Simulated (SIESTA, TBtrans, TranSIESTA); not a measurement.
# 7 atomic layers of AlAs(001), As-terminated, between Al(100) leads (relaxed at zero bias, lead layers held): electron transport, part 3 of 3

Which level of theory is enough for the transmission of 7 atomic layers of AlAs(001), As-terminated, between Al(100) leads (relaxed at zero bias, lead layers held)? The current runs along the third cell vector; the first and last atoms are layers of the leads.

SIESTA 5.4.2, TranSIESTA 5.4.2 and TBtrans 5.4.2; PBE, numerical atomic orbitals (DZP), PseudoDojo norm-conserving files converted to PSML; other levels are named step by step (the session's first sound run).

So far, conductance (G₀): step 6 (transmission at zero bias) 0.0699; step 8 (case basis SZP, periodic cell) 0.0638. Also open channels of the lead: step 6 3.17.

## Step 9: The junction at zero bias, case functional LDA, periodic cell

This step: LDA, numerical atomic orbitals (DZP), PseudoDojo norm-conserving files converted to PSML; periodic run of the junction (SIESTA 5.4.2).

Changed here: functional LDA, periodic cell. The functional moves the levels of the channel against the Fermi level. The electrode was run again at this level first.

File DEV.fdf:

```
SystemLabel DEV
NumberOfAtoms 33
NumberOfSpecies 2
%block ChemicalSpeciesLabel
  1 13 Al
  2 33 As
%endblock ChemicalSpeciesLabel
LatticeConstant 1.0 Ang
%block LatticeVectors
  4.040000 0.000000 0.000000
  0.000000 4.040000 0.000000
  0.000000 0.000000 35.734878
%endblock LatticeVectors
AtomicCoordinatesFormat Ang
%block AtomicCoordinatesAndAtomicSpecies
  0.000000 0.000000 1.010000 1
  2.020000 2.020000 1.010000 1
  2.020000 0.000000 3.030000 1
  0.000000 2.020000 3.030000 1
  0.000000 0.000000 5.050000 1
  2.020000 2.020000 5.050000 1
  2.020000 0.000000 7.070000 1
  0.000000 2.020000 7.070000 1
  -0.000000 0.000000 8.912830 1
  2.020000 2.020000 8.997904 1
  2.020000 -0.000000 10.732617 1
  0.000000 2.020000 10.933518 1
  0.000000 0.000000 12.658272 2
  2.020000 0.000000 14.106304 1
  2.020000 2.020000 15.480093 2
  -0.000000 2.020000 16.857800 1
  -0.000000 0.000000 18.233850 2
  2.020000 0.000000 19.611518 1
  2.020000 2.020000 21.062597 2
  2.020000 0.000000 22.994722 1
  -0.000000 2.020000 22.791083 1
  0.000000 -0.000000 24.744877 1
  2.020000 2.020000 24.837643 1
  2.020000 -0.000000 26.711727 1
  0.000000 2.020000 26.725633 1
  0.000000 0.000000 28.664878 1
  2.020000 2.020000 28.664878 1
  2.020000 0.000000 30.684878 1
  0.000000 2.020000 30.684878 1
  0.000000 0.000000 32.704878 1
  2.020000 2.020000 32.704878 1
  2.020000 0.000000 34.724878 1
  0.000000 2.020000 34.724878 1
%endblock AtomicCoordinatesAndAtomicSpecies
XC.Functional LDA
XC.Authors PW92
PAO.BasisSize DZP
PAO.EnergyShift 0.01 Ry
PAO.SplitNorm 0.15
Mesh.Cutoff 250 Ry
ElectronicTemperature 300 K
Spin non-polarized
MaxSCFIterations 200
SCF.MustConverge true
SCF.DM.Tolerance 0.0001
SCF.H.Tolerance 0.001 eV
SCF.Mixer.Method Pulay
SCF.Mixer.Weight 0.05
SCF.Mixer.History 10
WriteMullikenPop 1
%block kgrid.MonkhorstPack
  6 0 0 0.0
  0 6 0 0.0
  0 0 2 0.0
%endblock kgrid.MonkhorstPack
%block TS.Elecs
  Left
  Right
%endblock TS.Elecs
%block TS.Elec.Left
  HS ELEC.TSHS
  DM-init bulk
  chemical-potential Left
  semi-inf-direction -A3
  electrode-position 1
  bulk true
  Eta 0.0001 eV
  Out-of-core true
  tbt.Out-of-core false
%endblock TS.Elec.Left
%block TS.Elec.Right
  HS ELEC.TSHS
  DM-init bulk
  chemical-potential Right
  semi-inf-direction +A3
  electrode-position end -1
  bulk true
  Eta 0.0001 eV
  Out-of-core true
  tbt.Out-of-core false
%endblock TS.Elec.Right
%block TS.ChemPots
  Left
  Right
%endblock TS.ChemPots
%block TS.ChemPot.Left
  mu V/2
  contour.eq
    begin
      C-Left
      T-Left
    end
%endblock TS.ChemPot.Left
%block TS.Contour.C-Left
  part circle
  from -60.0 eV + V/2 to -10 kT + V/2
  points 40
  method g-legendre
%endblock TS.Contour.C-Left
%block TS.Contour.T-Left
  part tail
  from prev to inf
  points 10
  method g-fermi
%endblock TS.Contour.T-Left
%block TS.ChemPot.Right
  mu -V/2
  contour.eq
    begin
      C-Right
      T-Right
    end
%endblock TS.ChemPot.Right
%block TS.Contour.C-Right
  part circle
  from -60.0 eV - V/2 to -10 kT - V/2
  points 40
  method g-legendre
%endblock TS.Contour.C-Right
%block TS.Contour.T-Right
  part tail
  from prev to inf
  points 10
  method g-fermi
%endblock TS.Contour.T-Right
TS.Elecs.Neglect.Principal true
TS.Contours.Eq.Pole 2.5 eV
%block TS.Contours.nEq
  neq
%endblock TS.Contours.nEq
%block TS.Contour.nEq.neq
  part line
  from -|V|/2 - 5 kT to |V|/2 + 5 kT
  delta 0.02 eV
  method mid-rule
%endblock TS.Contour.nEq.neq
Diag.ParallelOverK true
SaveElectrostaticPotential true
DM.UseSaveDM true
SolutionMethod diagon
TS.HS.Save true
```

Started as:

```bash
> OMP_NUM_THREADS=1 mpirun -n 4 siesta DEV.fdf > lda.scf0.out
```

Log:

```text
[...]
initatomlists: Number of atoms, orbitals, and projectors:     33   449   594
siesta: k-grid: Number of k-points = 46
Attempting to read DM from file... Failed...
InitMesh: MESH = 40 x 40 x 360 = 576000
[...]
iscf     Eharris(eV)        E_KS(eV)     FreeEng(eV)     dDmax    Ef(eV) dHmax(eV)
[...]
scf:   20   -13394.027887   -13394.027884   -13394.047019  0.000042 -4.534793  0.002112
   scf:   21   -13394.027888   -13394.027886   -13394.047021  0.000067 -4.534735  0.002959
   scf:   22   -13394.027888   -13394.027887   -13394.047022  0.000044 -4.534724  0.001871
   scf:   23   -13394.027888   -13394.027888   -13394.047022  0.000043 -4.534733  0.000662
[...]
SCF Convergence by DM+H criterion
max |DM_out - DM_in|         :     0.0000425890
max |H_out - H_in|      (eV) :     0.0006615646
SCF cycle converged after 23 iterations
siesta:         Total =  -13394.027888
siesta:         Fermi =      -4.534733
Job completed
```

Run time: 3.2 min. Hardware: 4 MPI ranks of Arm Neoverse V1, shared host; peak memory 1.7 GiB.

Counted from each run's Fermi level, the end layer's on-site energies lie 0.078 eV from those of the bulk electrode, a step that scatters a little.

## Step 10: Transmission at zero bias

This step: LDA, numerical atomic orbitals (DZP), PseudoDojo norm-conserving files converted to PSML; Hamiltonian of the periodic cell between leads' self-energies (TBtrans 5.4.2).

File TBT.fdf:

```
TS.Voltage 0 eV
TBT.HS DEV.TSHS
%block TBT.k
  12 0 0 0.0
  0 12 0 0.0
  0 0 1 0.0
%endblock TBT.k
%block TBT.Contour.line
  from -0.62 eV to 0.62 eV
  delta 0.04 eV
  method mid-rule
%endblock TBT.Contour.line
TBT.T.Bulk true
TBT.DOS.Gf true
TBT.T.Eig 0
TBT.Elecs.Eta 0.0001 eV
%include DEV.fdf
```

Started as:

```bash
> OMP_NUM_THREADS=1 mpirun -n 4 tbtrans TBT.fdf > lda.tbt0.out
```

Log:

```text
[set-up: chosen lines alone; mixer, timer, moment and ruler lines and repeats of a warning are left out throughout]
                           *  WELCOME TO TBtrans  *
reinit: Reading from file TBT.fdf
reinit: System Label: DEV
tbt: Number of transport k-points = 74
tbt: Electronic temperature (reference)             =  300.0000 K
tbt: No applied bias
tbt:           >> Electrodes <<
tbt: >> Left
tbt:   Chemical shift                               =    0.000000 eV
tbt:   Electronic temperature                       =  300.000000 K
[...]
tbt:   Electronic temperature                       =  300.000000 K
tbt:   Electrode self-energy imaginary Eta          =  0.1000E-03 eV
ts:              >> TBtrans contour <<
 Left principal cell is perfect!
 Right principal cell is perfect!
Region (17): [A]-device
  [ 9 -- 25 ]
  [ 1 -- 8 ]
  [ 9 -- 14 ]
  [ 26 -- 33 ]
  [ 19 -- 25 ]
Region (3): [TRI] device region
tbt: [memory] sum of electrode and sparse: 23.351 MB
tbt: Estimated file size of DEV.TBT.nc: 3.964 MB
[...]
Currents (ensure entire Fermi function window):
Left -> Right, V [V] / I [A]:  0.00000     V /  0.00000     A
Left -> Right, V [V] / P [W]:  0.00000     V /  0.00000     W
```

It took 84 s on 4 MPI ranks; peak memory 0.26 GiB.

One spin. Table of transmission by energy, zero at the Fermi level:

| energy (eV) | transmission |
| --- | --- |
| -0.600 | 0.0421 |
| -0.520 | 0.0413 |
| -0.440 | 0.0594 |
| -0.400 | 0.0678 |
| -0.320 | 0.0889 |
| -0.240 | 0.0979 |
| -0.160 | 0.0880 |
| -0.120 | 0.0801 |
| -0.040 | 0.0759 |
| 0.000 | 0.0805 |
| 0.040 | 0.0798 |
| 0.120 | 0.100 |
| 0.160 | 0.101 |
| 0.240 | 0.111 |
| 0.280 | 0.156 |
| 0.320 | 0.140 |
| 0.400 | 0.171 |
| 0.440 | 0.163 |
| 0.520 | 0.154 |
| 0.600 | 0.182 |

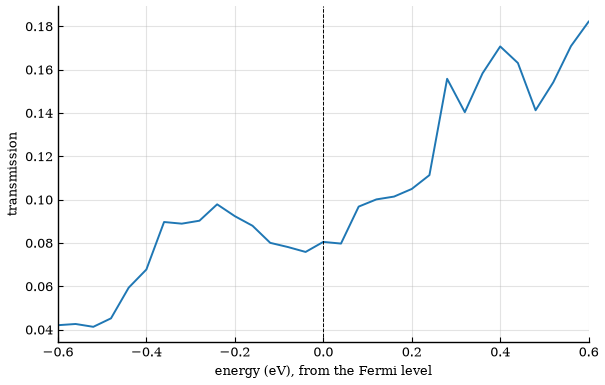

Transmission against energy.

The conductance is 0.0808 G0, 16 % over that of the case periodic cell. Per area that is a resistance of 0.0261 Ω µm².

## Step 11: Self-consistent junction, 0 V (run 2)

This step: PBE, numerical atomic orbitals (DZP), PseudoDojo norm-conserving files converted to PSML; periodic run of the junction (SIESTA 5.4.2).

 The transverse mesh named in this case acts in the transmission step alone.

Changes to DEV.fdf since step 9:

```diff
@@ -49,4 +49,4 @@
 %endblock AtomicCoordinatesAndAtomicSpecies
-XC.Functional LDA
-XC.Authors PW92
+XC.Functional GGA
+XC.Authors PBE
 PAO.BasisSize DZP
```

Started as:

```bash
> OMP_NUM_THREADS=1 mpirun -n 4 siesta DEV.fdf > dense.scf0.out
```

Log:

```text
[...]
initatomlists: Number of atoms, orbitals, and projectors:     33   449   594
siesta: k-grid: Number of k-points = 46
Attempting to read DM from file... Failed...
InitMesh: MESH = 40 x 40 x 360 = 576000
[...]
iscf     Eharris(eV)        E_KS(eV)     FreeEng(eV)     dDmax    Ef(eV) dHmax(eV)
[...]
scf:   20   -13368.277537   -13368.277533   -13368.296350  0.000052 -4.318883  0.002236
   scf:   21   -13368.277537   -13368.277535   -13368.296352  0.000072 -4.318789  0.002635
   scf:   22   -13368.277537   -13368.277536   -13368.296353  0.000038 -4.318723  0.001597
   scf:   23   -13368.277538   -13368.277537   -13368.296353  0.000034 -4.318678  0.000938
[...]
SCF Convergence by DM+H criterion
max |DM_out - DM_in|         :     0.0000340288
max |H_out - H_in|      (eV) :     0.0009382796
SCF cycle converged after 23 iterations
siesta:         Total =  -13368.277537
siesta:         Fermi =      -4.318678
Job completed
```

The job ended after 3.2 min (4 MPI ranks; peak memory 1.7 GiB).

Counted from each run's Fermi level, the end layer's on-site energies lie 0.077 eV from those of the bulk electrode, a step that scatters a little.

## Step 12: Transmission at zero bias

This step: PBE, numerical atomic orbitals (DZP), PseudoDojo norm-conserving files converted to PSML; Hamiltonian of the periodic cell between leads' self-energies (TBtrans 5.4.2).

Changes to TBT.fdf since step 10:

```diff
@@ -3,4 +3,4 @@
 %block TBT.k
-  12 0 0 0.0
-  0 12 0 0.0
+  24 0 0 0.0
+  0 24 0 0.0
   0 0 1 0.0
```

Started as:

```bash
> OMP_NUM_THREADS=1 mpirun -n 4 tbtrans TBT.fdf > dense.tbt0.out
```

Log:

```text
[set-up: chosen lines alone; mixer, timer, moment and ruler lines and repeats of a warning are left out throughout]
                           *  WELCOME TO TBtrans  *
reinit: Reading from file TBT.fdf
reinit: System Label: DEV
tbt: Number of transport k-points = 290
tbt: Electronic temperature (reference)             =  300.0000 K
tbt: No applied bias
tbt:           >> Electrodes <<
tbt: >> Left
tbt:   Chemical shift                               =    0.000000 eV
tbt:   Electronic temperature                       =  300.000000 K
[...]
tbt:   Electronic temperature                       =  300.000000 K
tbt:   Electrode self-energy imaginary Eta          =  0.1000E-03 eV
ts:              >> TBtrans contour <<
 Left principal cell is perfect!
 Right principal cell is perfect!
Region (17): [A]-device
  [ 9 -- 25 ]
  [ 1 -- 8 ]
  [ 9 -- 14 ]
  [ 26 -- 33 ]
  [ 19 -- 25 ]
Region (3): [TRI] device region
tbt: [memory] sum of electrode and sparse: 23.351 MB
tbt: Estimated file size of DEV.TBT.nc: 15.516 MB
[...]
Currents (ensure entire Fermi function window):
Left -> Right, V [V] / I [A]:  0.00000     V /  0.00000     A
Left -> Right, V [V] / P [W]:  0.00000     V /  0.00000     W
```

Elapsed: 5.4 min, on 4 MPI ranks; peak memory 0.28 GiB.

One spin. The transmission by energy, zero at the Fermi level:

| energy (eV) | transmission |
| --- | --- |
| -0.600 | 0.0410 |
| -0.520 | 0.0394 |
| -0.400 | 0.0471 |
| -0.320 | 0.0601 |
| -0.240 | 0.0714 |
| -0.120 | 0.0885 |
| -0.040 | 0.0887 |
| 0.000 | 0.0822 |
| 0.040 | 0.0853 |
| 0.120 | 0.0920 |
| 0.240 | 0.0951 |
| 0.320 | 0.122 |
| 0.400 | 0.132 |
| 0.520 | 0.152 |
| 0.600 | 0.174 |

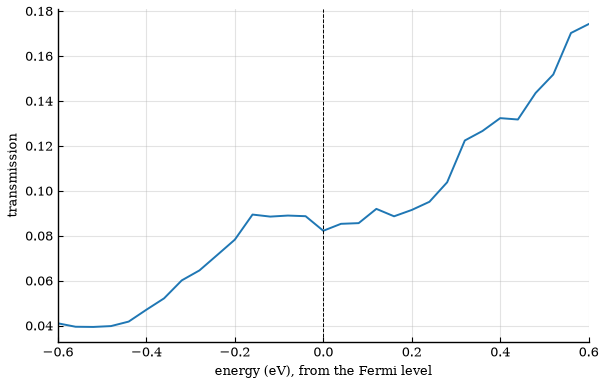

Transmission against energy.

The conductance is 0.0855 G0, 22 % over that of the case periodic cell. Per area that is a resistance of 0.0246 Ω µm².

## Step 13: The ladder of levels

This step: transmission of one junction over levels of basis, functional and code, with cost (SIESTA post-processed).

The levels are set side by side. They share one geometry, unless a row names other leads, so they differ by the settings that each row names.

Times from shared hosts. Ladder, by row:

| level | program | T at E_F, sum over listed spins | conductance (G0) | r.m.s. of T(E) from the first row | core-minutes, all zero-bias steps |
| --- | --- | --- | --- | --- | --- |
| periodic cell | TBtrans | 0.06758 | 0.06989 | 0 | 19.6 |
| basis SZP, periodic cell | TBtrans | 0.0617 | 0.06383 | 0.01391 | 9.8 |
| functional LDA, periodic cell | TBtrans | 0.08052 | 0.08076 | 0.01374 | 19.51 |
| periodic cell, transverse k mesh 24×24 | TBtrans | 0.08223 | 0.08547 | 0.01414 | 35.66 |

1e-10 stands for smaller values and for energies where a level's lead has no channel. Transmission against energy, zero at the Fermi level:

| energy (eV) | periodic cell | basis SZP, periodic cell | functional LDA, periodic cell | periodic cell, transverse k mesh … |
| --- | --- | --- | --- | --- |
| -0.600 | 0.0360 | 0.0321 | 0.0421 | 0.0410 |
| -0.440 | 0.0458 | 0.0363 | 0.0594 | 0.0418 |
| -0.320 | 0.0918 | 0.0688 | 0.0889 | 0.0601 |
| -0.280 | 0.0858 | 0.0884 | 0.0903 | 0.0646 |
| -0.160 | 0.0859 | 0.0785 | 0.0880 | 0.0894 |
| 0.000 | 0.0676 | 0.0617 | 0.0805 | 0.0822 |
| 0.160 | 0.0901 | 0.0880 | 0.101 | 0.0887 |
| 0.280 | 0.114 | 0.0986 | 0.156 | 0.104 |
| 0.400 | 0.163 | 0.142 | 0.171 | 0.132 |
| 0.440 | 0.126 | 0.131 | 0.163 | 0.132 |
| 0.600 | 0.171 | 0.148 | 0.182 | 0.174 |

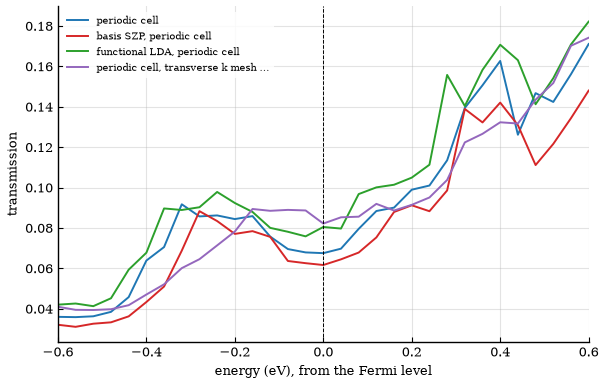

Transmission, plotted against energy.

## Step 14: What came out

| Property | Result |
| --- | --- |
| conductance, periodic cell | 0.0699 G₀ |
| conductance, basis SZP, periodic cell | 0.0638 G₀ |
| conductance, functional LDA, periodic cell | 0.0808 G₀ |
| conductance, periodic cell, transverse k mesh 24×24 | 0.0855 G₀ |
| largest force component left on a free atom in the relaxation shown, at its settings | 0.0686 eV/Å |

In words: The conductance is 0.0699 G0 by periodic cell and spans 0.0638 (basis SZP, periodic cell) to 0.0855 G0 (periodic cell, transverse k mesh 24×24) over the 4 levels of the ladder counted here; side tests aren't counted. So the choice matters moderately. In the case periodic cell the junction passes 2.2 % of what the lead's channels allow. Among rungs that give a conductance the cost spans 9.8 to 36 core-minutes on shared hosts, where costs within about 30 % count as alike and the number of cycles enters too; among the ladder's rungs the cheapest within 10 % of the conductance by periodic cell is basis SZP, periodic cell, a match at the Fermi level that need not hold over the whole curve. In the case functional LDA, periodic cell T(E) doesn't run one way near the Fermi level; it lies from 0.076 to 0.097 within 0.08 eV. T(E) is not on one transverse mesh throughout (12×12 and 24×24), so differences between cases hold the meshes' errors too. The barrier is strained to the lead's lattice, with one termination and registry; semilocal functionals give it too small a gap. Of the session's 16 records, 4 are not shown: repeated electrode runs and relaxations, cycles of the same form as earlier ones, some side tests of settings, or summaries that rest on unsound runs.

[Logs are printed without paths, hosts, clocks, repeated set-up lines and the standing remarks that a program may print on its own settings, such as how far it seeks lower states.]

[Hosts, paths, dates, database ids (printed as entryN), source tags and the programs' standing remarks are cut or masked in the printed files.]

[The hand estimate by Mott's formula is printed only where it lies within 25 % of the full integral.]
